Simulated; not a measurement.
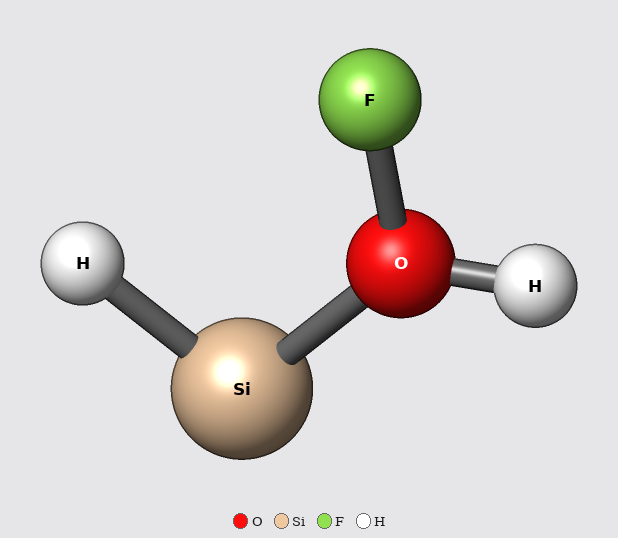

The species has charge +1 and is a spin singlet. Computed geometry: PBE0-D4/def2-TZVP optimisation. No frequency run is at hand to confirm it as a minimum. Level of theory: RKS PBE0-D4/def2-TZVPP.

Give the HOMO energy (Kohn–Sham orbital) at this level.

Answer. −14.22 eV.

Give the HOMO–LUMO gap at this level.

Answer. 4.37 eV.

Timing: the PBE0-D4/def2-TZVPP run behind this (5 atoms in its input) took 1.1 s of wall time on 2 threads of Arm Neoverse V2. The host was shared, so the time is rough. The program was a development build.
